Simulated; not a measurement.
# LiO (lithium oxide) at 6 levels

Aim: a comparison of 6 runs (U-r2SCAN0/STO-3G, U-revPBE/STO-3G, UBLYP/STO-3G, UCAM-B3LYP/STO-3G, UHSE06/STO-3G, UCCSD/STO-3G) of LiO (lithium oxide). 

The calculation is run with an electronic-structure code.

34 further runs of the same task are left out: 2 that didn't finish, 32 set aside as unsound or not needed.

## Step 1: The structure to begin with

LiO: 2 atoms, total charge 0, spin state doublet. SMILES: `[Li][O]`. The O2–Li1 distance was set to 2.349 Å, away from the relaxed value.

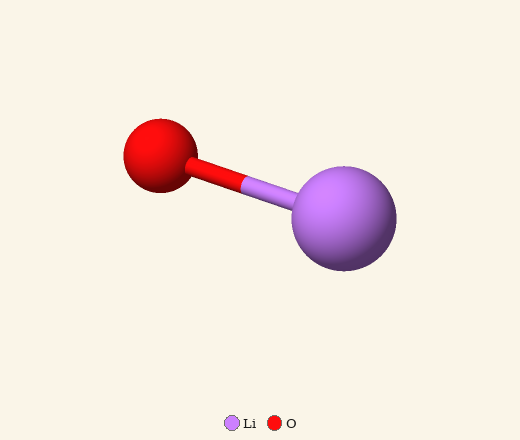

The structure, seen from a chosen angle (lithium purple, oxygen red).

## Step 2: The energy at U-r2SCAN0/STO-3G (run 1)

Contents of run.yaml:

```yaml
crystal:
  periodic: [false, false, false]
  atoms:
    - {symbol: Li, position_ang: [0.000000, 0.000000, -0.782900]}
    - {symbol: O, position_ang: [0.000000, 0.000000, 1.565800]}
basis:
  gaussian:
    orbitals: STO-3G
magnetization:
  spin_polarized: true
  initial_magnetization: 1
hamiltonian:
  xc: {name: r2SCAN0}
accuracy: high
```

Started as:

```console
$ dft run run.yaml --threads 1 --pin off --max-ram 2610MiB --events-out events.jsonl --progress --plain --runs-dir runs
```

The log of the run:

```text
Warning: RAYON_NUM_THREADS=1 ignored (pool sized by the plan → 1); use --threads N
Functional definition: r2SCAN0
  name "r2SCAN0"
  parameter a = 0.25
  parameter k0 = 0.174
  parameter k1 = 0.065
  parameter a1 = 4.9479
  exchange = (1 - a)*r2scan_x(k0 = k0, k1 = k1, a1 = a1) + a*exact_x
  correlation = r2scan_c
149 factors; integrals over basis functions are off by at most 3.1e-7 eV
mean field evaluation 1: about -2213.3440 eV, gradient 1.1e1 eV
mean field evaluation 2: about -2142.6070 eV, gradient 8.2e1 eV
mean field evaluation 4: about -2215.0522 eV, gradient 6.5e0 eV
mean field evaluation 8: about -2215.5880 eV, gradient 4.1e-1 eV
mean field evaluation 16: about -2215.5958 eV, gradient 3.2e-3 eV
mean field evaluation 32: about -2215.5958 eV, gradient 5.7e-8 eV
mean field evaluation 64: about -2215.4399 eV, gradient 1.8e0 eV
mean field -2215.62476967 eV, -81.4227084810 hartree, gradient 2.5e-8 eV, S^2 1.366417; 9 other end points of the search recorded, 0 dependent functions left out
reference -2215.62477547 eV, -81.4227086940 hartree; 6, 5 occupied and 4, 5 virtual orbitals, 149 factors
Total energy: -2215.62477547 eV, -81.4227086940 hartree
```

Wall time 11 s (1 thread of Arm Neoverse N1, shared host); peak memory 0.17 GiB.

## Step 3: The energy at U-revPBE/STO-3G (run 2)

Contents of run.yaml:

```yaml
crystal:
  periodic: [false, false, false]
  atoms:
    - {symbol: Li, position_ang: [0.000000, 0.000000, -0.782900]}
    - {symbol: O, position_ang: [0.000000, 0.000000, 1.565800]}
basis:
  gaussian: {orbitals: STO-3G}
magnetization: {spin_polarized: true, initial_magnetization: 1}
hamiltonian: {xc: {name: revPBE}}
accuracy: high
```

Started as:

```console
$ dft run run.yaml --threads 1 --pin off --max-ram 2610MiB --events-out events.jsonl --progress --plain --runs-dir runs
```

The log of the run, shortened:

```text
Warning: RAYON_NUM_THREADS=1 ignored (pool sized by the plan → 1); use --threads N
Functional definition: revPBE
  name "revPBE"
[...]
149 factors; integrals over basis functions are off by at most 3.1e-7 eV
[...]
mean field -2216.44281893 eV, -81.4527712366 hartree, gradient 2.1e-8 eV, S^2 1.073565; 17 other end points of the search recorded, 0 dependent functions left out
reference -2216.44282257 eV, -81.4527713706 hartree; 6, 5 occupied and 4, 5 virtual orbitals, 149 factors
Total energy: -2216.44282257 eV, -81.4527713706 hartree
```

Run time: 6.6 s. Hardware: 1 thread of Arm Neoverse N1, shared host; peak memory 0.1 GiB.

## Step 4: A single-point energy at UBLYP/STO-3G (run 3)

run.yaml: that of step 3 with these lines changed.

```diff
@@ -8,3 +8,3 @@
 magnetization: {spin_polarized: true, initial_magnetization: 1}
-hamiltonian: {xc: {name: revPBE}}
+hamiltonian: {xc: {name: BLYP}}
 accuracy: high
```

Started as:

```console
$ dft run run.yaml --threads 1 --pin off --max-ram 2610MiB --events-out events.jsonl --progress --plain --runs-dir runs
```

The log of the run, shortened:

```text
Warning: RAYON_NUM_THREADS=1 ignored (pool sized by the plan → 1); use --threads N
Functional definition: BLYP
  name "BLYP"
[...]
149 factors; integrals over basis functions are off by at most 3.1e-7 eV
[...]
mean field -2216.20638445 eV, -81.4440824297 hartree, gradient 4.1e-8 eV, S^2 1.017532; 17 other end points of the search recorded, 0 dependent functions left out
reference -2216.20642127 eV, -81.4440837830 hartree; 6, 5 occupied and 4, 5 virtual orbitals, 149 factors
Total energy: -2216.20642127 eV, -81.4440837830 hartree
```

Run time: 6.3 s. Hardware: 1 thread of Arm Neoverse N1, shared host; peak memory 0.1 GiB.

Runs 4 to 5 aren't shown in full; the table further down has their settings and results.

## Step 5: The energy at UCCSD/STO-3G (run 6)

run.yaml: that of step 4 with these lines changed.

```diff
@@ -8,3 +8,4 @@
 magnetization: {spin_polarized: true, initial_magnetization: 1}
-hamiltonian: {xc: {name: BLYP}}
+correlation: {method: ccsd, frozen_orbitals: {Li: 0, O: 1}}
 accuracy: high
+scf: {omitted_lower_state_checks: [cluster_reference, increment]}
```

Started as:

```console
$ dft run run.yaml --threads 1 --pin off --max-ram 2610MiB --events-out events.jsonl --progress --plain --runs-dir runs
```

The log of the run:

```text
Warning: RAYON_NUM_THREADS=1 ignored (pool sized by the plan → 1); use --threads N
[... 17 lines left out ...]
1 core orbitals not correlated: weight in the atoms' cores, before any rotation towards them, 1.000 or more for the frozen orbitals, at most 0.000 for the correlated occupied ones
[... 48 lines left out ...]
Total energy: -2208.09129715 eV, -81.1458584723 hartree
Checks for a lower state left out: cluster_reference, increment
```

Run time: 0.44 s. Hardware: 1 thread of Arm Neoverse N1, shared host.

## Step 6: Overview of the runs

```csv
run,level,frozen core orbitals,energy (Eh),⟨S²⟩,wall time
1,U-r2SCAN0/STO-3G,–,-81.422709,1.366,11 s
2,U-revPBE/STO-3G,–,-81.452771,1.074,6.6 s
3,UBLYP/STO-3G,–,-81.444084,1.018,6.3 s
4,UCAM-B3LYP/STO-3G,–,-81.405250,1.226,6.3 s
5,UHSE06/STO-3G,–,-81.366508,1.288,6.9 s
6,UCCSD/STO-3G,1,-81.145858,1.755,0.44 s
```

## Step 7: Outcome

| quantity | value |
| --- | --- |
| run 6: total energy | -81.14586 Eh |
| run 6: correlation energy (1 core orbital frozen) | -5.2 mEh |
| run 6: ⟨S²⟩ of the reference determinant | 1.755 |
| run 6: T1 diagnostic | 0.009 |

In words: Totals of different functionals can't be ranked against each other. In runs 1, 2, 3, 4, 5, 6 the basis is minimal, so the values are rough. Spin contamination of the reference: run 6 ⟨S²⟩ = 1.75, run 1 ⟨S²⟩ = 1.37, run 5 ⟨S²⟩ = 1.29, run 4 ⟨S²⟩ = 1.23, run 2 ⟨S²⟩ = 1.07, run 3 ⟨S²⟩ = 1.02. Where it is this large, the reference is a mixture of spin states, and values that rest on it are in doubt. All runs together took 38 s, the longest 11 s.
